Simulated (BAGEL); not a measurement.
# One shape, several levels: triplet CH6GeS

We compute a comparison of 3 runs (UHF/3-21G, ROHF/6-31G*, UHF/6-31G*) of triplet CH6GeS. 

The calculation is run with BAGEL 1.2.2.

1 further run of the same task is left out (set aside as unsound or not needed).

**1. The system as given**

The species is CH6GeS (9 atoms), meant as a triplet with charge 0. SMILES of the parent species: `C[S][GeH3]`. The shape is that of a PBE0-D4/def2-TZVP optimisation. That shape belongs to the parent species and isn't relaxed for this state.

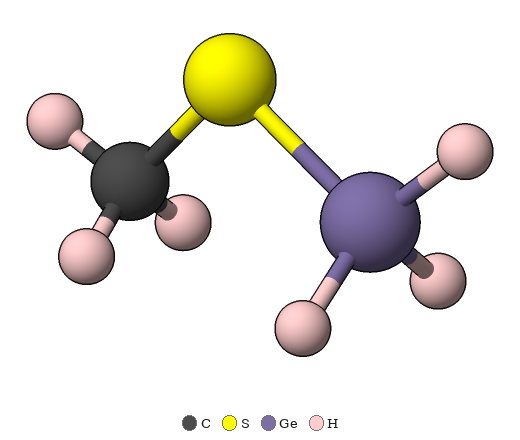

Viewed from a chosen angle; carbon dark grey, sulfur yellow, germanium purple, hydrogen pink.

**2. The energy at UHF/3-21G (density fitting with qzvpp-jkfit) (run 1)**

File hf.json:

```json
{ "bagel": [

{
  "title": "molecule",
  "basis": "3-21g",
  "df_basis": "qzvpp-jkfit",
  "angstrom": true,
  "geometry": [
    { "atom": "C", "xyz": [   -0.731400,    1.034600,   -0.884800 ] },
    { "atom": "S", "xyz": [    0.995800,    0.493000,   -0.775100 ] },
    { "atom": "Ge", "xyz": [    0.793200,   -1.010500,    0.834400 ] },
    { "atom": "H", "xyz": [   -1.388400,    0.211200,   -1.166300 ] },
    { "atom": "H", "xyz": [   -0.772000,    1.796300,   -1.663400 ] },
    { "atom": "H", "xyz": [   -1.069500,    1.475300,    0.053600 ] },
    { "atom": "H", "xyz": [    2.192100,   -1.592900,    1.068400 ] },
    { "atom": "H", "xyz": [   -0.191300,   -2.112600,    0.401600 ] },
    { "atom": "H", "xyz": [    0.260000,   -0.340700,    2.114300 ] }
  ]
},
{ "title": "uhf", "nopen": 2 },
{ "title": "print", "file": "orbitals.molden", "orbitals": true }

]}
```

On the command line:

```bash
$ BAGEL_NUM_THREADS=1 BAGEL hf.json > hf.out
```

Output:

```text
* using 1 threads per process

  ===============================================================
  ===============================================================

  *** Geometry ***

  { "atom" : "C", "xyz" : [     -1.382146,      1.955111,     -1.672030 ] },
  { "atom" : "S", "xyz" : [      1.881789,      0.931635,     -1.464727 ] },
  { "atom" : "Ge", "xyz" : [      1.498931,     -1.909568,      1.576787 ] },
  { "atom" : "H", "xyz" : [     -2.623696,      0.399110,     -2.203988 ] },
  { "atom" : "H", "xyz" : [     -1.458869,      3.394515,     -3.143370 ] },
  { "atom" : "H", "xyz" : [     -2.021062,      2.787913,      0.101289 ] },
  { "atom" : "H", "xyz" : [      4.142469,     -3.010145,      2.018983 ] },
  { "atom" : "H", "xyz" : [     -0.361505,     -3.992235,      0.758914 ] },
  { "atom" : "H", "xyz" : [      0.491329,     -0.643830,      3.995448 ] },

  Number of auxiliary basis functions:      577

  Since a DF basis is specified, we compute 2- and 3-index integrals:
    o Being stored without compression. Storage requirement is 0.014 GB

  Number of basis functions:       56
  Number of electrons      :       60

    * METHOD: MOLECULE                             0.27

  *** Open-shell HF ***

  === Nuclear Repulsion ===
   264.1407378115

      * DIIS with orbital gradients will be used.

  === UHF iteration (3-21g) ===
      0      -2501.73605470          0.02072546           0.13
      1      -2501.79691834          0.00864127           0.13
      2      -2501.80865072          0.00388550           0.13
      3      -2501.81238720          0.00170255           0.13
      4      -2501.81638976          0.00117562           0.13
      5      -2501.81890321          0.00112539           0.13
[... 15 lines of this table left out ...]
     21      -2501.83125650          0.00000001           0.13
     22      -2501.83125650          0.00000001           0.13
    * SCF iteration converged.

    * S^2 (UHF) is 2.0134

    * Permanent dipole moment:
           (    0.696809,    -1.290500,     1.154105) a.u.

    * METHOD: UHF                                  3.12

    * METHOD: PRINT                                0.01

  ===============================================================
```

Run time: 3.9 s. Hardware: 1 thread of Intel Xeon Platinum 8488C (Sapphire Rapids), shared host; peak memory 0.11 GiB.

**3. The energy at ROHF/6-31G(d) (density fitting with qzvpp-jkfit, spherical functions) (run 2)**

File input.json:

```json
{ "bagel" : [

{
  "title" : "molecule",
  "basis" : "6-31gs.json",
  "df_basis" : "qzvpp-jkfit",
  "angstrom" : true,
  "geometry" : [
    { "atom" : "C", "xyz" : [   -0.731400,    1.034600,   -0.884800 ] },
    { "atom" : "S", "xyz" : [    0.995800,    0.493000,   -0.775100 ] },
    { "atom" : "Ge", "xyz" : [    0.793200,   -1.010500,    0.834400 ] },
    { "atom" : "H", "xyz" : [   -1.388400,    0.211200,   -1.166300 ] },
    { "atom" : "H", "xyz" : [   -0.772000,    1.796300,   -1.663400 ] },
    { "atom" : "H", "xyz" : [   -1.069500,    1.475300,    0.053600 ] },
    { "atom" : "H", "xyz" : [    2.192100,   -1.592900,    1.068400 ] },
    { "atom" : "H", "xyz" : [   -0.191300,   -2.112600,    0.401600 ] },
    { "atom" : "H", "xyz" : [    0.260000,   -0.340700,    2.114300 ] }
  ]
},
{
  "title" : "rohf",
  "nopen" : 2
},
{
  "title" : "print",
  "file" : "orbitals.molden",
  "orbitals" : true
}

]}
```

The basis set 6-31G* is read from a file made from the Basis Set Exchange's data (not shown).

On the command line:

```bash
$ BAGEL_NUM_THREADS=1 BAGEL input.json > input.out
```

Output:

```text
* using 1 threads per process

  ===============================================================
  ===============================================================

  *** Geometry ***

  { "atom" : "C", "xyz" : [     -1.382146,      1.955111,     -1.672030 ] },
  { "atom" : "S", "xyz" : [      1.881789,      0.931635,     -1.464727 ] },
  { "atom" : "Ge", "xyz" : [      1.498931,     -1.909568,      1.576787 ] },
  { "atom" : "H", "xyz" : [     -2.623696,      0.399110,     -2.203988 ] },
  { "atom" : "H", "xyz" : [     -1.458869,      3.394515,     -3.143370 ] },
  { "atom" : "H", "xyz" : [     -2.021062,      2.787913,      0.101289 ] },
  { "atom" : "H", "xyz" : [      4.142469,     -3.010145,      2.018983 ] },
  { "atom" : "H", "xyz" : [     -0.361505,     -3.992235,      0.758914 ] },
  { "atom" : "H", "xyz" : [      0.491329,     -0.643830,      3.995448 ] },

  Number of auxiliary basis functions:      577

  Since a DF basis is specified, we compute 2- and 3-index integrals:
    o Being stored without compression. Storage requirement is 0.027 GB

  Number of basis functions:       76
  Number of electrons      :       60

    * METHOD: MOLECULE                             0.51

  *** Open-shell HF ***

  === Nuclear Repulsion ===
   264.1407378115

      * DIIS with orbital gradients will be used.

  === ROHF iteration (6-31gs.json) ===
      0      -2513.67054819          0.01771938           0.19
      1      -2513.73270530          0.00747686           0.20
      2      -2513.74433651          0.00336237           0.18
      3      -2513.74735170          0.00134596           0.19
      4      -2513.74851630          0.00040347           0.19
      5      -2513.74884531          0.00029849           0.18
[... 20 lines of this table left out ...]
     26      -2513.75094443          0.00000001           0.19
     27      -2513.75094444          0.00000001           0.19
    * SCF iteration converged.

    * S^2 (ROHF) is 2.0000

    * Permanent dipole moment:
           (    0.513097,    -1.152833,     1.059556) a.u.

    * METHOD: ROHF                                 5.57

    * METHOD: PRINT                                0.01

  ===============================================================
```

Run time: 6.6 s. Hardware: 1 thread of Intel Xeon Platinum 8488C (Sapphire Rapids), shared host; peak memory 0.14 GiB.

**4. The energy at UHF/6-31G(d) (density fitting with qzvpp-jkfit, spherical functions) (run 3)**

Changes to hf.json since step 2:

```diff
@@ -4,3 +4,3 @@
   "title": "molecule",
-  "basis": "3-21g",
+  "basis": "6-31gs.json",
   "df_basis": "qzvpp-jkfit",
@@ -19,4 +19,11 @@
 },
-{ "title": "uhf", "nopen": 2 },
-{ "title": "print", "file": "orbitals.molden", "orbitals": true }
+{
+  "title": "uhf",
+  "nopen": 2
+},
+{
+  "title": "print",
+  "file": "orbitals.molden",
+  "orbitals": true
+}
```

The basis set 6-31G* is read from a file made from the Basis Set Exchange's data (not shown).

On the command line:

```bash
$ BAGEL_NUM_THREADS=1 BAGEL hf.json > hf.out
```

Output:

```text
* using 1 threads per process

  ===============================================================
  ===============================================================

  *** Geometry ***

  { "atom" : "C", "xyz" : [     -1.382146,      1.955111,     -1.672030 ] },
  { "atom" : "S", "xyz" : [      1.881789,      0.931635,     -1.464727 ] },
  { "atom" : "Ge", "xyz" : [      1.498931,     -1.909568,      1.576787 ] },
  { "atom" : "H", "xyz" : [     -2.623696,      0.399110,     -2.203988 ] },
  { "atom" : "H", "xyz" : [     -1.458869,      3.394515,     -3.143370 ] },
  { "atom" : "H", "xyz" : [     -2.021062,      2.787913,      0.101289 ] },
  { "atom" : "H", "xyz" : [      4.142469,     -3.010145,      2.018983 ] },
  { "atom" : "H", "xyz" : [     -0.361505,     -3.992235,      0.758914 ] },
  { "atom" : "H", "xyz" : [      0.491329,     -0.643830,      3.995448 ] },

  Number of auxiliary basis functions:      577

  Since a DF basis is specified, we compute 2- and 3-index integrals:
    o Being stored without compression. Storage requirement is 0.027 GB

  Number of basis functions:       76
  Number of electrons      :       60

    * METHOD: MOLECULE                             0.37

  *** Open-shell HF ***

  === Nuclear Repulsion ===
   264.1407378115

      * DIIS with orbital gradients will be used.

  === UHF iteration (6-31gs.json) ===
      0      -2513.67054819          0.01771938           0.20
      1      -2513.73832521          0.00738465           0.19
      2      -2513.75050110          0.00329662           0.20
      3      -2513.75351528          0.00132622           0.19
      4      -2513.75495023          0.00043643           0.19
      5      -2513.75530555          0.00032953           0.19
[... 19 lines of this table left out ...]
     25      -2513.75766324          0.00000002           0.18
     26      -2513.75766324          0.00000001           0.18
    * SCF iteration converged.

    * S^2 (UHF) is 2.0219

    * Permanent dipole moment:
           (    0.512767,    -1.159293,     1.066331) a.u.

    * METHOD: UHF                                  5.32

    * METHOD: PRINT                                0.01

  ===============================================================
```

Run time: 6 s. Hardware: 1 thread of Intel Xeon Platinum 8488C (Sapphire Rapids), shared host; peak memory 0.14 GiB.

**5. All runs side by side**

```csv
run,level,energy (Eh),dipole moment (D),⟨S²⟩,wall time
1,UHF/3-21G (density fitting with qzvpp-jkfit),-2501.831257,4.74,2.013,3.9 s
2,"ROHF/6-31G* (density fitting with qzvpp-jkfit, spherical functions)",-2513.750944,4.19,2.000,6.6 s
3,"UHF/6-31G* (density fitting with qzvpp-jkfit, spherical functions)",-2513.757663,4.21,2.022,6 s
```

**6. Outcome**

```
            quantity           value
 run 3: total energy  -2513.75766 Eh
run 3: dipole moment          4.21 D
         run 3: ⟨S²⟩           2.022
```

The dipole moment (its size) runs from 4.19 D (ROHF/6-31G*) to 4.74 D (UHF/3-21G). The two ends differ in method and basis. All runs together took 17 s, the longest 6.6 s.
